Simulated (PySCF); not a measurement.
# CeH2O2 (Ce(OH)22+): the cost of one run

The runs use PySCF 2.14.0; PBE0, Ce lcecp-2-SVP with ECP46, O def2-SVP, H def2-SVP; scalar-relativistic core potentials, no spin–orbit coupling.

1 further run of the same task is left out (for a known fault of the program).

### 1 Starting geometry

5 atoms, charge 2, spin multiplicity 1.

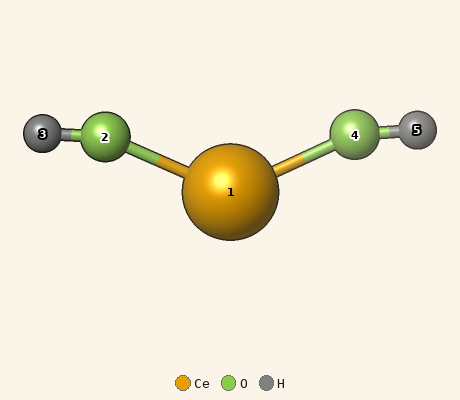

Start geometry, drawn with cerium amber, oxygen green, hydrogen grey; atoms are numbered from 1 in the order of the file.

Coordinates:

```xyz
5
CeH2O2
Ce    0.0000    0.0000    0.0000
O     1.9338    0.0000    0.8654
H     2.8934   -0.0906    0.9245
O    -1.9338    0.0000    0.8654
H    -2.8934    0.0906    0.9245
```

Formal oxidation states: Ce +4. The 4f shell is empty and lies in the core potential.

### 2 SCF at the start, singlet

run.py (the lines that set the calculation) reads:

```python
mol = gto.M(atom='''
Ce     0.00000     0.00000     0.00000
O      1.93380     0.00000     0.86540
H      2.89340    -0.09060     0.92450
O     -1.93380     0.00000     0.86540
H     -2.89340     0.09060     0.92450''',
    basis={'Ce': 'lcecp-2-SVP', 'O': 'def2-SVP', 'H': 'def2-SVP'},
    ecp={'Ce': 'lcecp-2-SVP'},
    charge=2, spin=0)
mf = dft.RKS(mol, xc='PBE0')
mf.grids.atom_grid = (50, 194)  # f atoms: unpruned, at least (60, 302)
mf = mf.density_fit()  # fitting sets: Ce AutoAux, O def2-universal-JKFIT, H def2-universal-JKFIT
mf.conv_tol = 1e-08; mf.max_cycle = 55
mf.kernel(dm0)  # dm0: free metal ions and neutral atoms
```

Launch:

```
$ OMP_NUM_THREADS=2 python run.py
```

Q: Estimate wall time and peak memory on 2 threads of Arm Neoverse V1, shared host.

About 2.1 s, with a peak of 0.38 GiB.
